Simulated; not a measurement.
## Run report: C₆H₁₄N₂, single-point calculation

The run: single-point calculation of C₆H₁₄N₂. Method and program: RKS PBE0-DH/6-31++G**.

The geometry comes from this level: PBE0-D4/def2-TZVP.

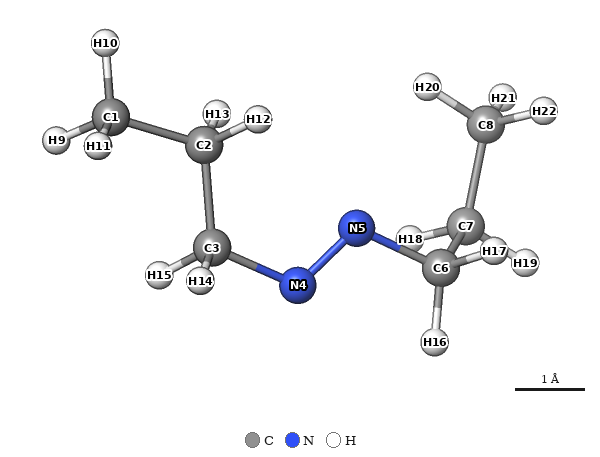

*The structure as given in the input (ball-and-stick view, seen at a tilt; atoms are numbered from 1 in the order of the input).*

Bond lengths as drawn: C–C 1.51 to 1.52 Å, C–H 1.09 to 1.10 Å, C–N 1.46 Å and N–N 1.23 Å.

**The input**
```yaml
crystal:
  periodic: [false, false, false]
  atoms:
    - {symbol: C, position_ang: [-0.267082, -3.518731, -0.534963]}
    - {symbol: C, position_ang: [-0.012290, -2.029747, -0.372553]}
    - {symbol: C, position_ang: [-0.863710, -1.218253, -1.324118]}
    - {symbol: N, position_ang: [-0.736261, 0.233952, -1.292745]}
    - {symbol: N, position_ang: [0.091494, 0.653503, -0.490173]}
    - {symbol: C, position_ang: [0.187841, 2.105330, -0.470959]}
    - {symbol: C, position_ang: [-0.045019, 2.630836, 0.938129]}
    - {symbol: C, position_ang: [1.006027, 2.180914, 1.938426]}
    - {symbol: H, position_ang: [-1.313632, -3.768754, -0.338046]}
    - {symbol: H, position_ang: [0.346288, -4.103029, 0.154140]}
    - {symbol: H, position_ang: [-0.034729, -3.855152, -1.549519]}
    - {symbol: H, position_ang: [1.042866, -1.800922, -0.544311]}
    - {symbol: H, position_ang: [-0.219323, -1.716789, 0.654695]}
    - {symbol: H, position_ang: [-0.671793, -1.503147, -2.366430]}
    - {symbol: H, position_ang: [-1.931170, -1.418949, -1.168689]}
    - {symbol: H, position_ang: [-0.518854, 2.539026, -1.186841]}
    - {symbol: H, position_ang: [1.209221, 2.352317, -0.784754]}
    - {symbol: H, position_ang: [-1.040446, 2.315050, 1.268276]}
    - {symbol: H, position_ang: [-0.070724, 3.723838, 0.887427]}
    - {symbol: H, position_ang: [1.047272, 1.092416, 2.001752]}
    - {symbol: H, position_ang: [0.794498, 2.573645, 2.935469]}
    - {symbol: H, position_ang: [1.999535, 2.532654, 1.645794]}
basis:
  gaussian: {orbitals: "6-31++G**", fitting: {mean_field: cc-pVTZ-jkfit}, final_grid: {core_spheres: 20, valence_spheres: 16, degree: 47}, point_charges: [{charge: 2.00, position_ang: [5.696, -0.745, -0.515]}]}
hamiltonian: {xc: {name: PBE0-DH}}
charge: 1
output: {forces: true}
```

Launched with:
```bash
dft run in.yaml --threads 2 --pin off --events-out ev --progress --plain --max-ram 22528MiB --backend cpu
```

**What the program printed**
```
Error: YAML parse error: error: line 29 column 1: unknown field `charge`, expected one of crystal, accuracy, basis, kpoints, hamiltonian, magnetization, projection, total_charge, correlation, batch, efield, external_charges, scf, relax, neb, saddle, md, ramp, phonons, dielectric, real_time, elastic, magnetic_configurations, gw, evaluate, workflow, output, checkpoint, execution
  --> <input>:29:1
   |
27 |   gaussian: {orbitals: "6-31++G**", fitting: {mean_field: cc-pVTZ…
28 | hamiltonian: {xc: {name: PBE0-DH}}
29 | charge: 1
   | ^ unknown field `charge`, expected one of crystal, accuracy, basis, kpoints, hamiltonian, magnetization, projection, total_charge, correlation, batch, efield, external_charges, scf, relax, neb, saddle, md, ramp, phonons, dielectric, real_time, elastic, magnetic_configurations, gw, evaluate, workflow, output, checkpoint, execution
30 | output: {forces: true}
   |
```

**Outcome**

```tsv
quantity	value
outcome	refused by the program
hardware	2 CPU threads, shared host
```

**Diagnosis**

This input holds a deliberate fault: key. The program refused the input: “YAML parse error: error: line 29 column 1: unknown field `charge`, expected one of crystal, accuracy, basis, kpoints, hamiltonian, magnetization, projection, total_charge, correlation, batch, efield, external_charges, scf, relax, neb, saddle, md, ramp, phonons, dielectric, real_time, elastic, magnetic_configurations, …”

Timing: the run behind this (22 atoms in its input) lasted 0.05 s of wall time on 2 threads of AMD EPYC 7R13. The machine was shared, so the time is rough. The program was a development build.
